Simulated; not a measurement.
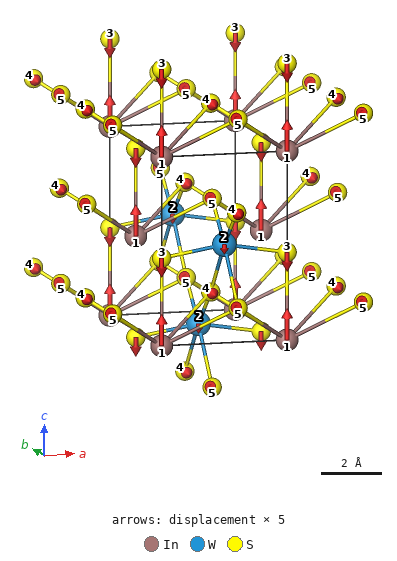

A relaxation of crystalline InWS$_{3}$ (a generated structure, set up in Amm2) (coarse preliminary run). The starting structure is drawn; red arrows show the displacements (the part carried along by the change of the cell is left out), magnified 5 times.

The picture is a ball-and-stick view of the conventional cell (2 times the calculation's cell), seen from a free direction. Lengths and directions refer to the drawn axes.

Method: DFT PBE, scalar-relativistic, plane waves, PAW. (plane-wave cutoff 420 eV; k-point mesh 4 × 4 × 4; occupations gaussian; smearing width 0.1 eV; no spin polarisation; cell and atoms relaxed; force threshold 0.04 eV/Å; at most 70 steps)

Question: Atoms of which element are displaced furthest, and by how much?

Answer: Indium: up to 0.22 Å, against 0.14 Å for sulfur.

Question: What did the optimiser do to the structure, and how much energy did it gain?

Answer: The largest move relative to the cell is that of In1, 0.22 Å along +c. Largest moves by element: In 0.22 Å, S 0.14 Å, W 0.07 Å. The volume changes by +19.6 %, with a 4.412 → 4.742 Å (+7.5 %), b 6.435 → 6.718 Å (+4.4 %), c 6.481 → 6.912 Å (+6.6 %). Near-neighbour distances that change, for instance: W2–S4 2.025 → 2.260 Å, W2–S3 2.236 → 2.414 Å, In1–S3 3.010 → 2.854 Å, In1–S4 3.148 → 3.188 Å. Bond angles that change, for instance: S4–W2–S5 83.4° → 80.2°, W2–S3–W2 161.2° → 158.3°, S3–W2–S3 161.2° → 158.3°. The space group stays Amm2 (No. 38). Over 6 accepted moves (7 points after the start) the energy falls by 2.095 eV per cell of the calculation. Largest force component: 6.3 eV/Å at the start, 0.0066 eV/Å at the end. The pressure goes from 31.21 to 0.07 GPa. At 1 point the geometry stayed and the basis and grid were re-selected for the new cell (energy shift of 3.5 meV per cell of the calculation at most each time).

Run time: the PBE cell relaxation behind this (5 atoms in its input) took 93 s (wall time) on one thread of Intel Xeon at 2.5 GHz (Skylake/Cascade Lake), with a peak memory of 0.41 GiB. The command was `dft run input.yaml --threads 1 --pin off --max-ram 2560MiB --backend cpu --events-out ev --progress --plain --runs-dir out`. The host was shared, so the time is rough. The program was a development build.
